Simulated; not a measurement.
SiH3O (SMILES O[SiH2]): methods side by side

SiH3O has 5 atoms, charge 0, and is taken as a doublet. As SMILES, `O[SiH2]`. The coordinates come from a GFN2-xTB relaxation. This is one conformer, not always the lowest.

```xyz
5

O     0.5573   -0.4338    0.7985
Si    0.0019    0.3419   -0.5339
H     0.7257   -1.3707    0.8148
H    -1.2448   -0.2536   -1.0008
H    -0.0401    1.7160   -0.0786
```

Quantity: the energy change with the Si2–H5 bond stretched from 1.448 to 2.172 Å, in eV. The values are calculated.

```
          level                    kind  program  value (eV)  CPU time (all runs)
     UHF/STO-3G            Hartree–Fock  unnamed        2.88               0.22 s
    UPBE/STO-3G                     GGA  unnamed        2.33                3.2 s
  UBHLYP/STO-3G           global hybrid  unnamed        2.79                3.2 s
   UPBE0/STO-3G           global hybrid  unnamed        2.65                3.5 s
 U-wB97X/STO-3G  range-separated hybrid  unnamed        2.83                 18 s
  UHSE06/STO-3G  range-separated hybrid  unnamed        2.65                4.2 s
 UB2PLYP/STO-3G           double hybrid  unnamed        2.69                3.8 s
 RPA@PBE/STO-3G                     RPA  unnamed        2.44                3.8 s
    UMP2/STO-3G     perturbation theory  unnamed        2.92               0.24 s
UBCCD(T)/STO-3G   coupled cluster or CI  unnamed        2.48               0.56 s
```

The first shape isn't each level's own minimum. The values span 2.33 to 2.92 eV. Spin contamination of the reference (⟨S²⟩ at least 0.1 too high) touches UHF/STO-3G, UBHLYP/STO-3G, UB2PLYP/STO-3G, UMP2/STO-3G, UBCCD(T)/STO-3G. All rows use very small basis sets, so none should be taken for the real molecule's value. In so small a basis fixed costs decide the times, and correlated methods can beat functionals. Times are those of the runs behind each value, whatever else they computed, on shared processors: orders of magnitude only.

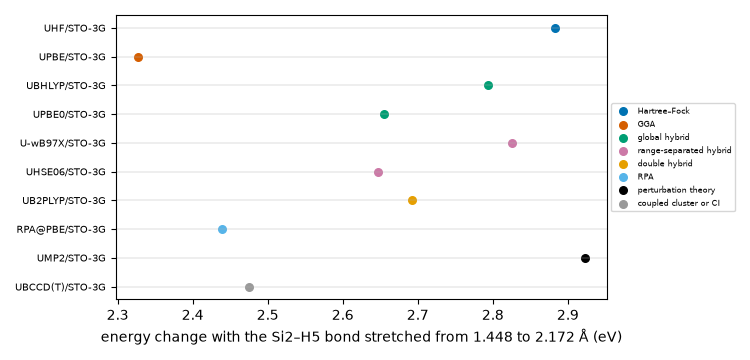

The values of the table, level by level.

Run times: 20 timed runs behind this (inputs of 5 atoms) needed 0.1 to 9.6 s of wall time each (median 1.7 s), on one thread of Arm Neoverse V1. Launch command of the longest: `dft run job.yaml --threads 1 --pin off --max-ram 2610MiB --events-out events.jsonl --progress --plain --runs-dir runs`. The hosts were shared, so the times are rough. The program was a development build.
